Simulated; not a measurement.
# Geometry relaxation, with input and output: AlCu3 (part 1 of 2)

AlCu3 (Cmmm, 4 atoms in the cell), computed with DFT PBE, scalar-relativistic, plane waves, PAW, no spin polarisation.

The structure was made by a generator, so it may or may not be a known phase.

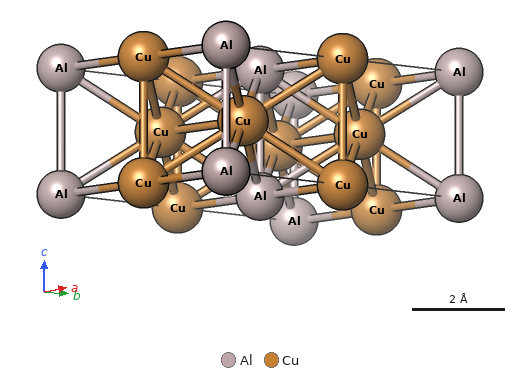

Fig. 1: The structure as given in the input (ball-and-stick view of the cell 2 times as large as that of the calculation, set on its symmetry axes, seen at an oblique angle). An atom can appear more than once, as a periodic image. Near neighbours in the periodic cell (some may lie outside the picture): Al has 2 Al at 2.77 Å and 10 Cu at 2.57 to 2.66 Å; Cu has 4 Al at 2.57 Å and 8 Cu at 2.57 to 2.77 Å; Cu has 2 Al at 2.66 Å and 10 Cu at 2.57 to 2.77 Å.

### Input
```yaml
crystal:
  lattice:
    - [2.6618825743, -3.4292830155, 0.0]
    - [2.6618825743, 3.4292830155, 0.0]
    - [0.0, 0.0, 2.7653030475]
  atoms:
    - { symbol: Al, position: [0.0, 0.0, 0.0] }
    - { symbol: Cu, position: [0.0, 0.5, 0.5] }
    - { symbol: Cu, position: [0.5, 0.5, 0.0] }
    - { symbol: Cu, position: [0.5, 0.0, 0.5] }
basis:
  ecutwfc: 420
kpoints:
  mp_grid: { grid: [12, 12, 20] }
hamiltonian:
  xc: pbe
scf:
  occupations: { method: fermi_dirac, width: 0.15 }
output:
  forces: true
  stress: true
  eigenvalues: true
relax:
  adjacent_minimum: "off"
  f_tol: 0.001
  max_steps: 60
  cell: { stress_tol: 0.01 }
```

Machine: 1 thread of Intel Xeon (Granite Rapids), 32 GiB of memory available, shared host.

Launch command:
```bash
dft run input.yaml --threads 1 --pin off --max-ram 2560MiB --backend cpu --events-out ev --progress --plain --runs-dir out
```

### The program's output
```
Engine: dft, x86_64-unknown-linux-gnu
Pseudopotentials: kind: paw
Pseudopotential: Al, paw, valence charge 3, recommended cutoff 420 eV (normal), Al.paw
Pseudopotential: Cu, paw, valence charge 19, recommended cutoff 420 eV (normal), Cu.paw
Functional definition: PBE
  parameter kappa = 0.804
  parameter beta = 0.06672455060314922
  exchange = pbe_x(kappa = kappa, mu = beta*pi^2/3)
  correlation = pbe_c(beta = beta)
Crystal: 4 atoms, lattice volume = 50.485 Å³
Basis set: ecut = 420 eV, 1015 PW (Γ), exchange–correlation on 60×60×40 points (8 copies of the dense FFT grid, shifted against one another)
Bands: 36, of which v1, the nominal top of the filled ones, is band 30 counted from 1 (29 counted from 0)
Symmetry: 8 space group operations
Space group: Cmmm (ITA 65), of the structure as read, at distance tolerance 3.7e-5 Å
k-points: 473 of 2880
Non-local potential: Al, projectors of the file, l = 0: 2, l = 1: 2, l = 2: 1
Non-local potential: Cu, projectors of the file, l = 0: 3, l = 1: 2, l = 2: 3, l = 3: 1
PAW form: soft (Blöchl's): semilocal exchange-correlation on the pseudo side does not see the compensation charge
PAW one-centre angular grid: Al, 110 points (default); XC on 64 Gauss nodes
PAW one-centre angular grid: Cu, 590 points (default); XC on 64 Gauss nodes
Initial density: superposition of atomic densities (neutral atoms: chi_scale 0, normalization atom), corrected by the library's trained network
Initial wavefunctions: pseudopotential atomic-orbital guess
Functional: x = pbe(κ = 0.804, μ = 0.2195149727645171), c = pbe(β = 0.06672455060314922)
SCF iter   1: F=—  HF=-20413.641796 eV  |F-HF|=—  |Δ(HF+E_count)|=         —  Δρ=2.87e-3  dr2=2.57e-3  ethr=1.77e-3  ⟨swp⟩=5.2  Hψ=58493  notcnv=0  defer=17
preconditioner: auto → Kerker (q_TF=auto, 2.808 Å⁻¹)  [metal: Δε(μ)=0.014 eV  Ē_g=8.582 eV  σ=0.150 eV  W_gap=0.02  n_scr=18 (ndim 8)  ℏωp=31.4 eV  f_vac=0.000  D(μ)=1.16/eV (n_scr^D=6)]
SCF iter   2: F=—  HF=-20413.641520 eV  |F-HF|=—  |Δ(HF+E_count)|=   2.76e-4  Δρ=9.46e-4  dr2=5.24e-4  ethr=4.29e-6  ⟨swp⟩=2.0  Hψ=29186  notcnv=0  defer=15
SCF iter   3: F=—  HF=-20413.641439 eV  |F-HF|=—  |Δ(HF+E_count)|=   8.08e-5  Δρ=6.47e-4  dr2=2.39e-4  ethr=8.74e-7  ⟨swp⟩=1.1  Hψ=17465  notcnv=0  defer=15
SCF iter   4: F=—  HF=-20413.641377 eV  |F-HF|=—  |Δ(HF+E_count)|=   6.23e-5  Δρ=2.17e-4  dr2=3.47e-5  ethr=3.99e-7  ⟨swp⟩=2.2  Hψ=23957  notcnv=0  defer=15
SCF iter   5: F=—  HF=-20413.641477 eV  |F-HF|=—  |Δ(HF+E_count)|=   1.00e-4  Δρ=6.77e-5  dr2=3.28e-6  ethr=5.78e-8  ⟨swp⟩=2.0  Hψ=23142  notcnv=0  defer=15
SCF iter   6: F=—  HF=-20413.641477 eV  |F-HF|=—  |Δ(HF+E_count)|=   3.95e-7  Δρ=5.04e-5  dr2=8.47e-7  ethr=5.46e-9  ⟨swp⟩=2.0  Hψ=24771  notcnv=0  defer=15
SCF iter   7: F=-20413.641477 eV  HF=-20413.641477 eV  |F-HF|=7.61e-8  |Δ(HF+E_count)|=   9.34e-8  Δρ=1.05e-5  dr2=4.10e-8  ethr=1.67e-10  ⟨swp⟩=3.5  Hψ=67743  notcnv=0
the search or the solves at the SCF's close seem to have found levels that the self-consistency loop had missed (the run counts 1). By its estimate they hold under 1e-12 electrons; where the run keeps them, the occupations were computed again with them
SCF 1 converged in 7 iterations: F = -20413.641477 eV  dr2 = 4.10e-8
  greatest PAW one-centre occupation: 1.000 electrons in one spin orbital (limit 2), on the Cu atom at site 2 (counted from 0), in its partial waves of l = 0
relax step   1: F+E_penalty+E_count = -20413.64147683 eV  Δ(F+E_penalty+E_count) = +0.000e0 eV  max|allowed force component| = 1.893e-29 eV/Å  Δτ_max = 0.0000 Å  P = +0.114 GPa  Ω = 50.485 Å³  (7 SCF iters, dr2 threshold 1.00e-7 eV, accepted)
Crystal: 4 atoms, lattice volume = 50.517 Å³
Initial density: handed on by an earlier stage of this run
Initial wavefunctions: those handed on with the density
iter 1 solved again at ethr=4.86e-8 eV; its pass at ethr=3.10e-3 eV (dr2=2.92e-5 eV) is discarded
SCF iter   1: F=—  HF=-20413.641448 eV  |F-HF|=—  |Δ(HF+E_count)|=         —  Δρ=2.67e-4  dr2=2.65e-5  ethr=4.86e-8  ⟨swp⟩=2.0  Hψ=71525  notcnv=0
preconditioner: auto → Kerker (q_TF=auto, 2.808 Å⁻¹)  [metal: Δε(μ)=0.005 eV  Ē_g=8.575 eV  σ=0.150 eV  W_gap=0.01  n_scr=18 (ndim 8)  ℏωp=31.3 eV  f_vac=0.000  D(μ)=1.16/eV (n_scr^D=6)]
SCF iter   2: F=—  HF=-20413.641553 eV  |F-HF|=—  |Δ(HF+E_count)|=   1.05e-4  Δρ=6.87e-5  dr2=2.80e-6  ethr=4.42e-8  ⟨swp⟩=2.4  Hψ=24364  notcnv=0
SCF iter   3: F=—  HF=-20413.641552 eV  |F-HF|=—  |Δ(HF+E_count)|=   8.80e-7  Δρ=5.30e-5  dr2=1.63e-6  ethr=4.67e-9  ⟨swp⟩=2.2  Hψ=25188  notcnv=0
iter 4 did not close the SCF: its close was put off for the readings that it lacked (scf_convergence_deferred on its scf_iter line)
SCF iter   4: F=-20413.641551 eV  HF=-20413.641551 eV  |F-HF|=3.98e-8  |Δ(HF+E_count)|=   2.61e-7  Δρ=1.24e-5  dr2=9.84e-8  ethr=2.71e-9  ⟨swp⟩=2.5  Hψ=24203  notcnv=0
iter 5 did not close the SCF: its close was put off for the readings that it lacked (scf_convergence_deferred on its scf_iter line)
SCF iter   5: F=-20413.641551 eV  HF=-20413.641551 eV  |F-HF|=2.07e-8  |Δ(HF+E_count)|=   8.78e-9  Δρ=6.84e-6  dr2=1.98e-8  ethr=1.64e-10  ⟨swp⟩=2.0  Hψ=25220  notcnv=0
SCF iter   6: F=-20413.641551 eV  HF=-20413.641551 eV  |F-HF|=3.68e-9  |Δ(HF+E_count)|=  9.53e-10  Δρ=2.96e-6  dr2=3.52e-9  ethr=3.30e-11  ⟨swp⟩=2.0  Hψ=51311  notcnv=0
SCF 2 converged in 6 iterations: F = -20413.641551 eV  dr2 = 3.52e-9
relax step   2: F+E_penalty+E_count = -20413.64155139 eV  Δ(F+E_penalty+E_count) = -7.456e-5 eV  max|allowed force component| = 2.290e-28 eV/Å  Δτ_max = 0.0000 Å  P = +0.035 GPa  Ω = 50.517 Å³  energy of the carried Pulay correction = -1.753e-5 eV  (6 SCF iters, dr2 threshold 1.81e-7 eV, accepted)
[... from here on the SCF iterations and repeated set-up lines of each step are left out, up to the last step ...]
SCF 3 converged in 6 iterations: F = -20413.641848 eV  dr2 = 1.44e-8
relax step   3: F+E_penalty+E_count = -20413.64184802 eV  Δ(F+E_penalty+E_count) = -2.966e-4 eV  max|allowed force component| = 9.466e-30 eV/Å  Δτ_max = 0.0000 Å  P = -0.172 GPa  Ω = 50.599 Å³  energy of the carried Pulay correction = -6.069e-5 eV  (6 SCF iters, dr2 threshold 6.24e-8 eV, accepted)
SCF 4 converged in 6 iterations: F = -20413.642321 eV  dr2 = 1.06e-8
relax step   4: F+E_penalty+E_count = -20413.64232125 eV  Δ(F+E_penalty+E_count) = -4.732e-4 eV  max|allowed force component| = 1.221e-28 eV/Å  Δτ_max = 0.0000 Å  P = -0.236 GPa  Ω = 50.623 Å³  energy of the carried Pulay correction = -6.700e-5 eV  (6 SCF iters, dr2 threshold 2.39e-7 eV, accepted)
SCF 5 converged in 6 iterations: F = -20413.646662 eV  dr2 = 2.92e-7
relax step   5: F+E_penalty+E_count = -20413.64666250 eV  Δ(F+E_penalty+E_count) = -4.341e-3 eV  max|allowed force component| = 9.466e-30 eV/Å  Δτ_max = 0.0000 Å  P = -0.146 GPa  Ω = 50.545 Å³  energy of the carried Pulay correction = +1.474e-5 eV  (6 SCF iters, dr2 threshold 3.35e-7 eV, accepted)
SCF 6 converged in 6 iterations: F = -20413.660848 eV  dr2 = 3.38e-7
relax step   6: F+E_penalty+E_count = -20413.66084816 eV  Δ(F+E_penalty+E_count) = -1.419e-2 eV  max|allowed force component| = 7.573e-29 eV/Å  Δτ_max = 0.0000 Å  P = +0.229 GPa  Ω = 50.286 Å³  energy of the carried Pulay correction = +2.008e-4 eV  (6 SCF iters, dr2 threshold 4.00e-7 eV, accepted)
SCF 7 converged in 7 iterations: F = -20413.679228 eV  dr2 = 8.06e-8
relax step   7: F+E_penalty+E_count = -20413.67922820 eV  Δ(F+E_penalty+E_count) = -1.838e-2 eV  max|allowed force component| = 2.209e-29 eV/Å  Δτ_max = 0.0000 Å  P = +0.688 GPa  Ω = 49.918 Å³  energy of the carried Pulay correction = +4.468e-4 eV  (7 SCF iters, dr2 threshold 4.00e-7 eV, accepted)
SCF 8 converged in 6 iterations: F = -20413.684883 eV  dr2 = 2.31e-7
relax step   8: F+E_penalty+E_count = -20413.68488344 eV  Δ(F+E_penalty+E_count) = -5.655e-3 eV  max|allowed force component| = 3.787e-29 eV/Å  Δτ_max = 0.0000 Å  P = -0.424 GPa  Ω = 49.957 Å³  energy of the carried Pulay correction = +4.302e-4 eV  (6 SCF iters, dr2 threshold 4.00e-7 eV, accepted)
SCF 9 converged in 6 iterations: F = -20413.684612 eV  dr2 = 5.88e-8
relax step   9: F+E_penalty+E_count = -20413.68461164 eV  Δ(F+E_penalty+E_count) = +2.718e-4 eV  max|allowed force component| = 1.192e-28 eV/Å  Δτ_max = 0.0000 Å  P = -0.247 GPa  Ω = 50.082 Å³  energy of the carried Pulay correction = +3.439e-4 eV  (6 SCF iters, dr2 threshold 4.00e-7 eV, rejected (line search))
SCF 10 converged in 11 iterations: F = -20413.686365 eV  dr2 = 9.31e-13
relax step  10: F+E_penalty+E_count = -20413.68636464 eV  Δ(F+E_penalty+E_count) = -1.481e-3 eV  max|allowed force component| = 1.893e-29 eV/Å  Δτ_max = 0.0000 Å  P = -0.036 GPa  Ω = 49.919 Å³  energy of the carried Pulay correction = +4.489e-4 eV  (11 SCF iters, accepted)
SCF 11 converged in 6 iterations: F = -20413.686413 eV  dr2 = 1.36e-9
relax step  11: F+E_penalty+E_count = -20413.68641344 eV  Δ(F+E_penalty+E_count) = -4.880e-5 eV  max|allowed force component| = 3.787e-29 eV/Å  Δτ_max = 0.0000 Å  P = -0.002 GPa  Ω = 49.928 Å³  energy of the carried Pulay correction = +4.426e-4 eV  (6 SCF iters, dr2 threshold 3.07e-8 eV, accepted)
SCF 12 converged in 10 iterations: F = -20413.711484 eV  dr2 = 4.65e-13
relax step  12: F+E_penalty+E_count = -20413.71148373 eV  Δ(F+E_penalty+E_count) = -2.507e-2 eV  max|allowed force component| = 4.536e-30 eV/Å  Δτ_max = 0.0000 Å  P = +1.001 GPa  Ω = 49.928 Å³  stress off target by 2.55e0 GPa  SCF on the basis re-selected at this cell (its energy is not comparable with the rows above)  (10 SCF iters)
SCF 13 converged in 6 iterations: F = -20413.736110 eV  dr2 = 3.41e-8
relax step  13: F+E_penalty+E_count = -20413.73611043 eV  Δ(F+E_penalty+E_count) = -2.463e-2 eV  max|allowed force component| = 9.466e-30 eV/Å  Δτ_max = 0.0000 Å  P = +0.943 GPa  Ω = 49.908 Å³  energy of the carried Pulay correction = +7.615e-7 eV  (6 SCF iters, dr2 threshold 4.00e-7 eV, accepted)
SCF 14 converged in 7 iterations: F = -20413.763527 eV  dr2 = 3.75e-8
relax step  14: F+E_penalty+E_count = -20413.76352728 eV  Δ(F+E_penalty+E_count) = -2.742e-2 eV  max|allowed force component| = 1.893e-29 eV/Å  Δτ_max = 0.0000 Å  P = +1.266 GPa  Ω = 49.723 Å³  energy of the carried Pulay correction = +9.733e-5 eV  (7 SCF iters, dr2 threshold 4.00e-7 eV, accepted)
SCF 15 converged in 7 iterations: F = -20413.775778 eV  dr2 = 2.45e-7
relax step  15: F+E_penalty+E_count = -20413.77577800 eV  Δ(F+E_penalty+E_count) = -1.225e-2 eV  max|allowed force component| = 1.485e-28 eV/Å  Δτ_max = 0.0000 Å  P = -1.701 GPa  Ω = 50.710 Å³  energy of the carried Pulay correction = -5.187e-4 eV  (7 SCF iters, dr2 threshold 4.00e-7 eV, accepted)
SCF 16 converged in 8 iterations: F = -20413.781742 eV  dr2 = 8.26e-9
relax step  16: F+E_penalty+E_count = -20413.78174168 eV  Δ(F+E_penalty+E_count) = -5.964e-3 eV  max|allowed force component| = 9.466e-30 eV/Å  Δτ_max = 0.0000 Å  P = -0.069 GPa  Ω = 50.041 Å³  energy of the carried Pulay correction = -1.158e-4 eV  (8 SCF iters, dr2 threshold 4.00e-7 eV, accepted)
SCF 17 converged in 6 iterations: F = -20413.781831 eV  dr2 = 1.26e-9
relax step  17: F+E_penalty+E_count = -20413.78183070 eV  Δ(F+E_penalty+E_count) = -8.902e-5 eV  max|allowed force component| = 1.893e-29 eV/Å  Δτ_max = 0.0000 Å  P = -0.026 GPa  Ω = 50.012 Å³  energy of the carried Pulay correction = -9.911e-5 eV  (6 SCF iters, dr2 threshold 5.48e-8 eV, accepted)
SCF 18 converged in 6 iterations: F = -20413.781838 eV  dr2 = 2.78e-10
relax step  18: F+E_penalty+E_count = -20413.78183809 eV  Δ(F+E_penalty+E_count) = -7.386e-6 eV  max|allowed force component| = 1.276e-28 eV/Å  Δτ_max = 0.0000 Å  P = +0.001 GPa  Ω = 50.002 Å³  energy of the carried Pulay correction = -9.270e-5 eV  (6 SCF iters, dr2 threshold 2.10e-9 eV, accepted)
SCF 19 converged in 10 iterations: F = -20413.790695 eV  dr2 = 2.49e-13
relax step  19: F+E_penalty+E_count = -20413.79069534 eV  Δ(F+E_penalty+E_count) = -8.857e-3 eV  max|allowed force component| = 1.432e-28 eV/Å  Δτ_max = 0.0000 Å  P = +0.414 GPa  Ω = 50.002 Å³  stress off target by 1.17e0 GPa  SCF on the basis re-selected at this cell (its energy is not comparable with the rows above)  (10 SCF iters)
SCF 20 converged in 6 iterations: F = -20413.795198 eV  dr2 = 6.99e-9
relax step  20: F+E_penalty+E_count = -20413.79519845 eV  Δ(F+E_penalty+E_count) = -4.503e-3 eV  max|allowed force component| = 2.524e-29 eV/Å  Δτ_max = 0.0000 Å  P = +0.200 GPa  Ω = 50.071 Å³  energy of the carried Pulay correction = -5.609e-5 eV  (6 SCF iters, dr2 threshold 4.00e-7 eV, accepted)
SCF 21 converged in 6 iterations: F = -20413.796456 eV  dr2 = 5.45e-9
relax step  21: F+E_penalty+E_count = -20413.79645578 eV  Δ(F+E_penalty+E_count) = -1.257e-3 eV  max|allowed force component| = 3.264e-28 eV/Å  Δτ_max = 0.0000 Å  P = +0.102 GPa  Ω = 50.102 Å³  energy of the carried Pulay correction = -9.571e-5 eV  (6 SCF iters, dr2 threshold 4.00e-7 eV, accepted)
SCF 22 converged in 6 iterations: F = -20413.796730 eV  dr2 = 6.18e-9
relax step  22: F+E_penalty+E_count = -20413.79672955 eV  Δ(F+E_penalty+E_count) = -2.738e-4 eV  max|allowed force component| = 2.524e-29 eV/Å  Δτ_max = 0.0000 Å  P = -0.017 GPa  Ω = 50.148 Å³  energy of the carried Pulay correction = -1.142e-4 eV  (6 SCF iters, dr2 threshold 1.26e-7 eV, accepted)
SCF 23 converged in 6 iterations: F = -20413.796751 eV  dr2 = 2.81e-11
relax step  23: F+E_penalty+E_count = -20413.79675108 eV  Δ(F+E_penalty+E_count) = -2.153e-5 eV  max|allowed force component| = 1.010e-28 eV/Å  Δτ_max = 0.0000 Å  P = +0.003 GPa  Ω = 50.140 Å³  energy of the carried Pulay correction = -1.112e-4 eV  (6 SCF iters, dr2 threshold 4.84e-9 eV, accepted)
Basis set: ecut = 420 eV, 949 PW (Γ), exchange–correlation on 50×50×50 points (8 copies of the dense FFT grid, shifted against one another)
iter 1 solved again at ethr=1.13e-8 eV; its pass at ethr=3.10e-3 eV (dr2=6.80e-6 eV) is discarded
SCF iter   1: F=—  HF=-20413.796268 eV  |F-HF|=—  |Δ(HF+E_count)|=         —  Δρ=6.36e-4  dr2=4.45e-6  ethr=1.13e-8  ⟨swp⟩=3.0  Hψ=106435  notcnv=0
preconditioner: auto → Kerker (q_TF=auto, 2.811 Å⁻¹)  [metal: Δε(μ)=0.010 eV  Ē_g=8.665 eV  σ=0.150 eV  W_gap=0.02  n_scr=18 (ndim 8)  ℏωp=31.5 eV  f_vac=0.000  D(μ)=1.21/eV (n_scr^D=6)]
SCF iter   2: F=—  HF=-20413.796692 eV  |F-HF|=—  |Δ(HF+E_count)|=   4.24e-4  Δρ=3.25e-4  dr2=1.25e-6  ethr=7.42e-9  ⟨swp⟩=2.0  Hψ=18312  notcnv=0
SCF iter   3: F=—  HF=-20413.796830 eV  |F-HF|=—  |Δ(HF+E_count)|=   1.38e-4  Δρ=1.62e-5  dr2=5.38e-8  ethr=2.08e-9  ⟨swp⟩=1.0  Hψ=17050  notcnv=0
SCF iter   4: F=—  HF=-20413.796830 eV  |F-HF|=—  |Δ(HF+E_count)|=   3.12e-8  Δρ=1.54e-6  dr2=7.72e-10  ethr=8.97e-11  ⟨swp⟩=2.0  Hψ=25467  notcnv=0
SCF iter   5: F=—  HF=-20413.796830 eV  |F-HF|=—  |Δ(HF+E_count)|=   1.04e-9  Δρ=1.01e-6  dr2=1.62e-10  ethr=1.29e-12  ⟨swp⟩=2.0  Hψ=25576  notcnv=0
SCF iter   6: F=—  HF=-20413.796830 eV  |F-HF|=—  |Δ(HF+E_count)|=  5.86e-10  Δρ=4.61e-7  dr2=5.68e-11  ethr=1.00e-12  ⟨swp⟩=2.7  Hψ=27469  notcnv=0
SCF iter   7: F=—  HF=-20413.796830 eV  |F-HF|=—  |Δ(HF+E_count)|=  8.00e-11  Δρ=8.93e-8  dr2=4.26e-12  ethr=1.00e-12  ⟨swp⟩=1.0  Hψ=17028  notcnv=0
SCF iter   8: F=—  HF=-20413.796830 eV  |F-HF|=—  |Δ(HF+E_count)|=    0.00e0  Δρ=7.28e-8  dr2=2.31e-12  ethr=1.00e-12  ⟨swp⟩=4.2  Hψ=62969  notcnv=0
SCF iter   9: F=-20413.796830 eV  HF=-20413.796830 eV  |F-HF|=3.64e-12  |Δ(HF+E_count)|=  7.28e-12  Δρ=1.83e-8  dr2=2.82e-13  ethr=1.00e-12  ⟨swp⟩=4.0  Hψ=60137  notcnv=0
SCF 24 converged in 9 iterations: F = -20413.796830 eV  dr2 = 2.82e-13
relax step  24: F+E_penalty+E_count = -20413.79682962 eV  Δ(F+E_penalty+E_count) = -7.854e-5 eV  max|allowed force component| = 7.572e-29 eV/Å  Δτ_max = 0.0000 Å  P = +0.002 GPa  Ω = 50.140 Å³  stress off target by 5.89e-3 GPa  SCF on the basis re-selected at this cell (its energy is not comparable with the rows above)  (9 SCF iters)
```

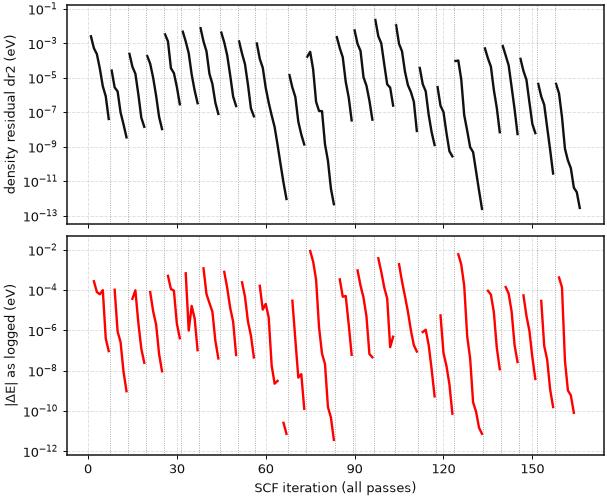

Fig. 2: Convergence of the self-consistent field: density residual dr2 and size of the energy change against the SCF iteration. The dotted lines part the SCF passes of the relaxation: geometry steps, rejected trials and re-solves on a re-selected basis. The 24 passes take 6 to 11 iterations each, 166 in all.

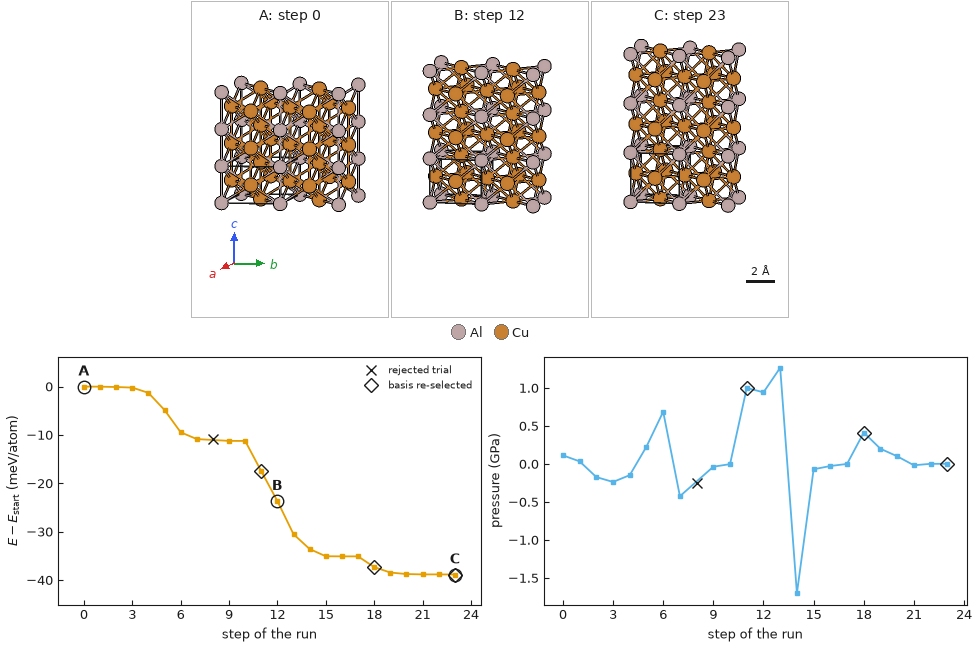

Fig. 3: Frames of the relaxation (ball-and-stick view of the cell of the calculation, repeated 1 × 2 × 3, seen slightly off an axis) above the curves, on which the letters mark them (the first geometry is step 0 here and step 1 in the log).

The PBE cell relaxation behind this (4 atoms in its input) took 10 min of wall time on one thread of Intel Xeon 6975P-C (Granite Rapids). The machine was shared with other jobs. The program was a development build.
